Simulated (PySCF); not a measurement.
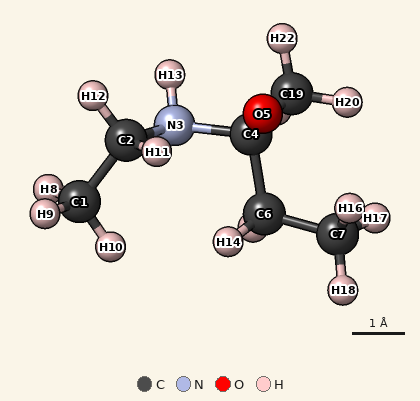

**Figure 1.** The input geometry (ball-and-stick view, seen at a tilt; atoms are numbered from 1 in the order of the input).

# Geometry relaxation, with input and output: C6H14NO (charge −1)

The run: geometry relaxation of C6H14NO, charge −1. Method and program: PBE0-D3(BJ)/ma-def2-SVP geometry optimisation, gas phase (PySCF 2.14.0).

The input
```
{"job": {"xc": "PBE0", "basis": "ma-def2-SVP", "d3": "d3bj", "grid": 1, "kind": "geom"}, "charge": -1, "multiplicity": 1}
C     -2.314342    -1.036777    -0.287221
C     -1.852332     0.317656     0.259605
N     -0.905447     0.953494    -0.636050
C      0.480482     1.165469     0.048152
O      0.413328     1.495155     1.294422
C      1.205622    -0.214936    -0.222377
C      2.606720    -0.227684     0.369711
H     -2.831441    -0.899841    -1.236260
H     -2.991404    -1.523232     0.416473
H     -1.457991    -1.681869    -0.459425
H     -1.358381     0.192759     1.235902
H     -2.745248     0.939765     0.425771
H     -1.241348     1.885098    -0.859509
H      0.611813    -0.982395     0.276163
H      1.218247    -0.427871    -1.294128
H      2.550324     0.233595     1.354506
H      3.302996     0.344918    -0.242378
H      2.997037    -1.244427     0.471406
C      1.154110     2.233388    -0.886103
H      2.194213     2.364116    -0.597172
H      1.096613     1.931388    -1.931239
H      0.647118     3.189600    -0.758039
```

The first line tells a small driver script what to run in PySCF; the rest is the geometry in Å.

Hardware: 1 CPU thread, shared host.

Run as:
```bash
OMP_NUM_THREADS=1 python <driver script> task.json out
```

The program's output
```
step   0  E = -366.37310224  max force = 0.028455
step   1  E = -366.37669859  max force = 0.003531
step   2  E = -366.37682381  max force = 0.000798
step   3  E = -366.37684079  max force = 0.000385
step   4  E = -366.37684758  max force = 0.000164
optimisation converged
```

Trajectory as extended XYZ (Å, eV, eV/Å), 5 frames, from step=0 to step=4
```
22
Properties=species:S:1:pos:R:3:forces:R:3 step=0 energy=-9969.51991
C    -2.3143   -1.0368   -0.2872    0.0340   0.6873   0.3383
C    -1.8523    0.3177    0.2596    0.1034  -0.4957  -0.5873
N    -0.9054    0.9535   -0.6361    0.0904   0.1826   0.2097
C     0.4805    1.1655    0.0481   -0.1614  -0.3396  -1.4632
O     0.4133    1.4952    1.2944    0.2131   0.2359   0.8267
C     1.2056   -0.2149   -0.2224    0.3202   0.7223   0.4652
C     2.6067   -0.2277    0.3697   -0.4799  -0.2085  -0.2217
H    -2.8314   -0.8998   -1.2363   -0.2123  -0.0260  -0.4171
H    -2.9914   -1.5232    0.4165   -0.3188  -0.3193   0.2773
H    -1.4580   -1.6819   -0.4594    0.3705  -0.3362  -0.0924
H    -1.3584    0.1928    1.2359    0.0001   0.0925   0.2573
H    -2.7452    0.9398    0.4258   -0.0889   0.1698   0.0907
H    -1.2413    1.8851   -0.8595   -0.0229   0.1079   0.0536
H     0.6118   -0.9824    0.2762   -0.2828  -0.2881   0.1392
H     1.2183   -0.4279   -1.2941   -0.0536  -0.1505  -0.3550
H     2.5503    0.2336    1.3545    0.0277   0.1961   0.4551
H     3.3030    0.3449   -0.2424    0.3477   0.2257  -0.2047
H     2.9970   -1.2444    0.4714    0.2175  -0.3020   0.0253
C     1.1541    2.2334   -0.8861   -0.3498  -0.5683   0.4925
H     2.1942    2.3641   -0.5972    0.4417   0.0988   0.1208
H     1.0966    1.9314   -1.9312    0.0340  -0.0824  -0.5142
H     0.6471    3.1896   -0.7580   -0.2299   0.3977   0.1037
22
Properties=species:S:1:pos:R:3:forces:R:3 step=1 energy=-9969.61777
C    -2.2727   -1.0233   -0.3143   -0.0313  -0.1105  -0.0527
C    -1.8433    0.3184    0.2608    0.0456   0.1816   0.0879
N    -0.9254    1.0558   -0.5926    0.0041  -0.1482   0.0576
C     0.4855    1.1806    0.0028   -0.1058   0.0707   0.0830
O     0.5039    1.5639    1.2671   -0.0111   0.0066  -0.0701
C     1.1620   -0.2151   -0.1937   -0.1120  -0.1058  -0.1136
C     2.5606   -0.2617    0.3932    0.0870   0.0399   0.0675
H    -2.7814   -0.8936   -1.2857    0.0204   0.0014   0.0245
H    -2.9659   -1.5498    0.3706    0.0508   0.0245  -0.0354
H    -1.4037   -1.6792   -0.4879   -0.0334   0.0309   0.0091
H    -1.3721    0.1963    1.2601   -0.0256  -0.0078  -0.0404
H    -2.7555    0.9199    0.4439    0.0405  -0.0256  -0.0146
H    -1.2493    2.0198   -0.6341    0.0163  -0.0348   0.0181
H     0.5359   -0.9525    0.3414    0.0262   0.0574  -0.0207
H     1.1585   -0.5030   -1.2645   -0.0038  -0.0103   0.0681
H     2.5189    0.1958    1.3975    0.0076  -0.0204  -0.0504
H     3.2819    0.3174   -0.2108   -0.0184  -0.0210   0.0285
H     2.9547   -1.2905    0.4808   -0.0252   0.0110  -0.0298
C     1.1627    2.1988   -0.9496    0.0916   0.0837  -0.0781
H     2.2170    2.3390   -0.6603   -0.0450   0.0067   0.0093
H     1.1140    1.8996   -2.0143   -0.0025   0.0094   0.0538
H     0.6603    3.1756   -0.8285    0.0239  -0.0393  -0.0017
22
Properties=species:S:1:pos:R:3:forces:R:3 step=2 energy=-9969.62118
C    -2.2704   -1.0187   -0.3132   -0.0038  -0.0141  -0.0011
C    -1.8408    0.3256    0.2649   -0.0044  -0.0057   0.0043
N    -0.9217    1.0516   -0.5922   -0.0079   0.0263  -0.0054
C     0.4829    1.1886    0.0027    0.0347  -0.0266   0.0410
O     0.5005    1.5835    1.2624   -0.0058  -0.0042  -0.0258
C     1.1502   -0.2160   -0.1841    0.0010  -0.0097  -0.0306
C     2.5569   -0.2723    0.3881   -0.0046   0.0147   0.0145
H    -2.7795   -0.8865   -1.2832    0.0067   0.0017   0.0094
H    -2.9587   -1.5493    0.3710    0.0088   0.0031  -0.0071
H    -1.3993   -1.6693   -0.4895   -0.0104   0.0127   0.0026
H    -1.3742    0.2018    1.2642    0.0031   0.0007  -0.0038
H    -2.7514    0.9282    0.4433    0.0034   0.0001  -0.0043
H    -1.2473    2.0139   -0.6471   -0.0025  -0.0063   0.0014
H     0.5236   -0.9374    0.3685    0.0060   0.0129   0.0011
H     1.1325   -0.5198   -1.2486   -0.0052  -0.0030   0.0140
H     2.5301    0.1744    1.3959    0.0106  -0.0066  -0.0052
H     3.2745    0.3083   -0.2174   -0.0087  -0.0058   0.0047
H     2.9438   -1.3050    0.4571   -0.0089   0.0099  -0.0044
C     1.1726    2.1995   -0.9535   -0.0089   0.0120  -0.0114
H     2.2206    2.3432   -0.6479   -0.0145  -0.0015   0.0048
H     1.1369    1.8925   -2.0151    0.0038  -0.0003   0.0090
H     0.6677    3.1753   -0.8442    0.0075  -0.0105  -0.0080
22
Properties=species:S:1:pos:R:3:forces:R:3 step=3 energy=-9969.62164
C    -2.2666   -1.0102   -0.3153    0.0006   0.0100   0.0076
C    -1.8410    0.3338    0.2670   -0.0037  -0.0112  -0.0133
N    -0.9225    1.0637   -0.5876    0.0003  -0.0032   0.0004
C     0.4854    1.1895    0.0041   -0.0073   0.0061  -0.0070
O     0.5073    1.5904    1.2611    0.0048  -0.0028   0.0013
C     1.1402   -0.2204   -0.1779    0.0198   0.0051   0.0043
C     2.5510   -0.2810    0.3839   -0.0129  -0.0030  -0.0022
H    -2.7745   -0.8756   -1.2852   -0.0011   0.0017  -0.0018
H    -2.9535   -1.5448    0.3662   -0.0023  -0.0035   0.0019
H    -1.3937   -1.6570   -0.4927    0.0024  -0.0006  -0.0010
H    -1.3767    0.2087    1.2670    0.0040  -0.0012   0.0046
H    -2.7529    0.9345    0.4435   -0.0067   0.0031   0.0007
H    -1.2440    2.0278   -0.6296    0.0022   0.0049   0.0005
H     0.5144   -0.9318    0.3873   -0.0030  -0.0002   0.0055
H     1.1117   -0.5341   -1.2386   -0.0016  -0.0009  -0.0063
H     2.5353    0.1632    1.3926    0.0046   0.0002   0.0038
H     3.2654    0.2979   -0.2261    0.0007   0.0005  -0.0044
H     2.9339   -1.3152    0.4468    0.0006   0.0004   0.0015
C     1.1799    2.1916   -0.9589   -0.0054  -0.0054   0.0140
H     2.2250    2.3387   -0.6467    0.0033   0.0003   0.0010
H     1.1510    1.8744   -2.0171    0.0033  -0.0042  -0.0050
H     0.6744    3.1679   -0.8625   -0.0026   0.0039  -0.0062
22
Properties=species:S:1:pos:R:3:forces:R:3 step=4 energy=-9969.62183
C    -2.2685   -1.0019   -0.3152    0.0025   0.0061   0.0014
C    -1.8427    0.3413    0.2678   -0.0013  -0.0034  -0.0013
N    -0.9221    1.0700   -0.5855    0.0009  -0.0013  -0.0015
C     0.4868    1.1900    0.0049   -0.0004  -0.0042  -0.0085
O     0.5116    1.5952    1.2603    0.0011   0.0030   0.0081
C     1.1347   -0.2239   -0.1717    0.0024   0.0061   0.0047
C     2.5489   -0.2875    0.3804   -0.0033  -0.0042  -0.0026
H    -2.7769   -0.8661   -1.2845   -0.0023  -0.0001  -0.0027
H    -2.9543   -1.5383    0.3659   -0.0036  -0.0010   0.0033
H    -1.3952   -1.6476   -0.4943    0.0030  -0.0039  -0.0013
H    -1.3801    0.2155    1.2688    0.0002  -0.0002   0.0012
H    -2.7542    0.9432    0.4424   -0.0016   0.0008   0.0010
H    -1.2392    2.0358   -0.6230    0.0001   0.0029  -0.0009
H     0.5096   -0.9278    0.4039   -0.0032  -0.0029   0.0029
H     1.0971   -0.5456   -1.2297    0.0012   0.0004  -0.0049
H     2.5436    0.1577    1.3886    0.0000   0.0029   0.0025
H     3.2605    0.2879   -0.2361    0.0021   0.0003  -0.0045
H     2.9288   -1.3228    0.4418    0.0022  -0.0017   0.0027
C     1.1865    2.1840   -0.9624   -0.0024  -0.0014   0.0065
H     2.2289    2.3355   -0.6432    0.0040  -0.0003  -0.0002
H     1.1663    1.8568   -2.0178    0.0019  -0.0026  -0.0027
H     0.6795    3.1608   -0.8802   -0.0035   0.0045  -0.0032
```

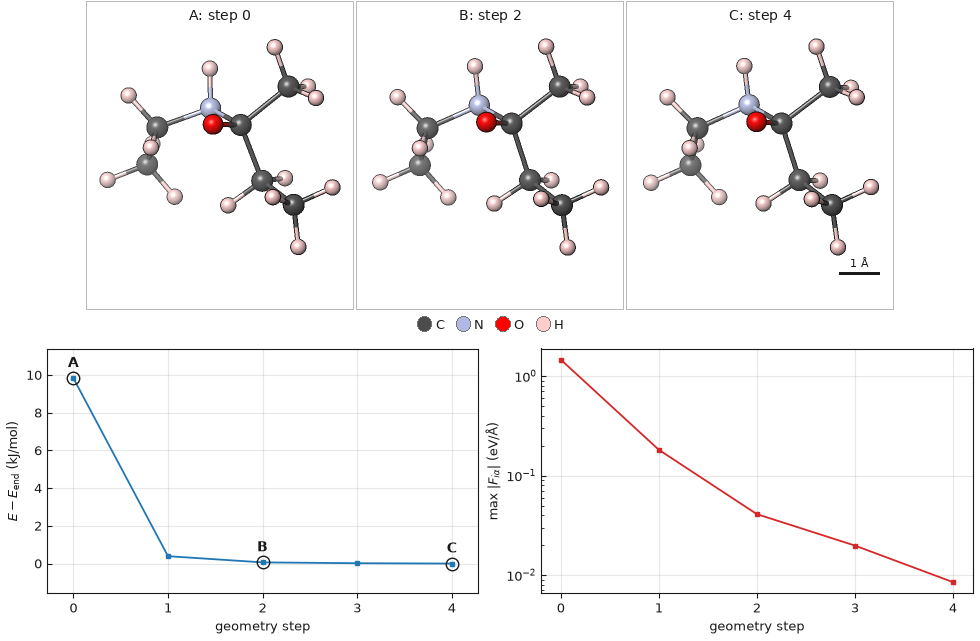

**Figure 2.** Frames of the relaxation (ball-and-stick view, seen at a tilt) above the curves, on which the letters mark them (steps are counted from 0).

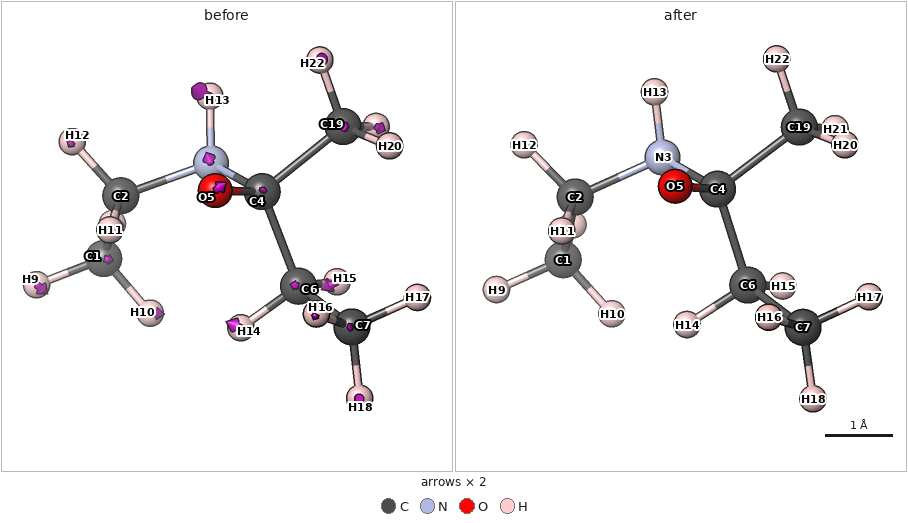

**Figure 3.** Before (left) and after (right) the relaxation, at one scale (ball-and-stick view, seen at a tilt). The pink arrows give the displacements, magnified 2 times. The energy falls by 9.83 kJ/mol in 4 geometry steps. Largest force component: 1.5 eV/Å at the start, 0.0085 eV/Å at the end. The atom that moves furthest after the best rigid fit is H13 (0.28 Å). By element the largest moves are H 0.28 Å, O 0.12 Å, N 0.12 Å, C 0.09 Å. Distances before and after: C4–O5 1.291 → 1.319 Å, N3–C4 1.560 → 1.532 Å, C4–C6 1.583 → 1.565 Å, C4–C19 1.571 → 1.553 Å. Among the angles that change: N3–C4–C6 102.3° → 105.5°, C4–C19–H21 111.1° → 113.4°, C4–N3–H13 105.4° → 103.1°. (Atoms are counted from 1 in the order of the input.)

Summary

- outcome: converged
- total energy: −366.376848 hartree
- point group: C1
- wall time: 1.8 min
- peak memory: 0.98 GiB

Hardware: one thread of Arm Neoverse V2. The machine was shared with other jobs.
